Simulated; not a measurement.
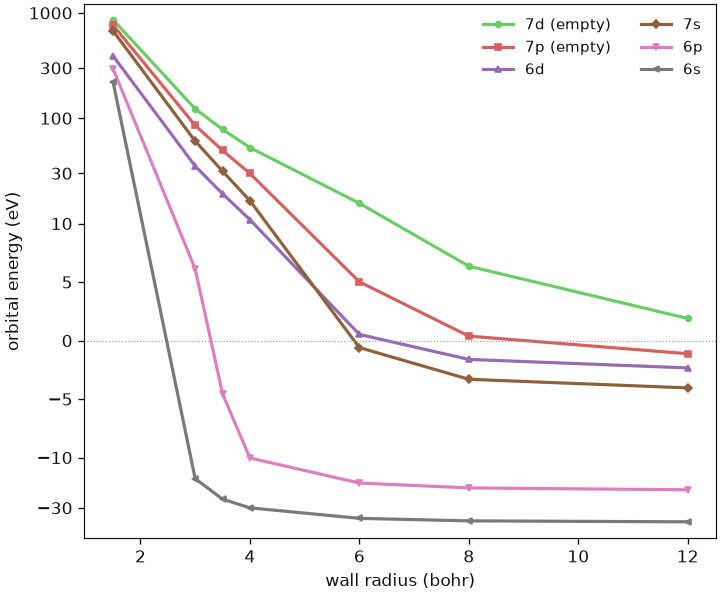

The neutral actinium atom; electrons: [Rn] 6d1 7s2. It is put inside a hard spherical wall of varying radius. The calculation used the in-house radial solver at this level: scalar-relativistic Kohn-Sham, LDA (Slater exchange, VWN5 correlation), spin-unpolarised, spherical densities, finite nucleus. The plot shows the outer orbital energies, on a scale that is linear within ±10 eV and logarithmic beyond.

### How do the levels move, and do any cross?

The levels rise as the wall closes in: 6d goes from −2.34 eV at 12 bohr to 390.2 eV at 1.5 bohr and passes zero between 8 and 6 bohr. On compression 6d drops below 7s between 6 and 4 bohr; the level of higher l rises less. The fastest to rise is 7d (by 857.7 eV), the slowest 6s (by 261.5 eV): the wall presses hardest on the most extended orbitals.

Timing: 7 timed runs behind this needed 0.14 to 0.16 s of wall time each (median 0.15 s), on one thread (processor not recorded).
